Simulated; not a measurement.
# Free-standing triangular Fe monolayer, spacing 2.822 A: how its atoms lie

Free-standing triangular Fe monolayer, spacing 2.822 A; a = 2.822 Å in the plane. The atoms were relaxed with PBE.

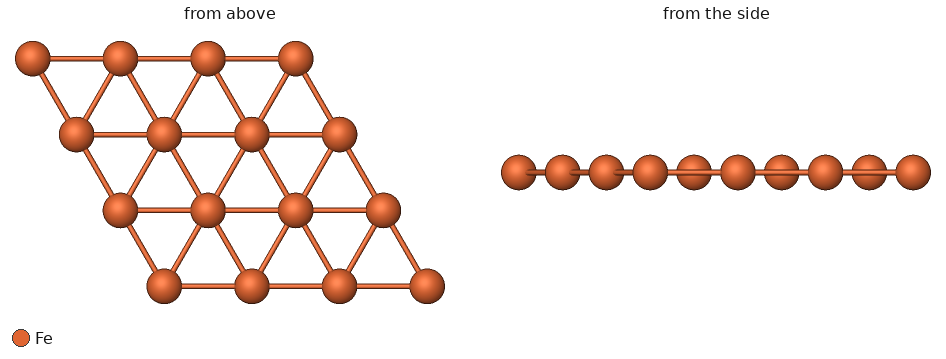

All atoms lie in one plane. Each Fe has six Fe neighbours, 2.82 Å away.

Run time: 1.7 s on 4 threads of Arm Neoverse V2, shared host (relaxation of atoms, PBE, spin-polarised, Fe, 1 atom, k-mesh 18×18×1, cutoff 420 eV).
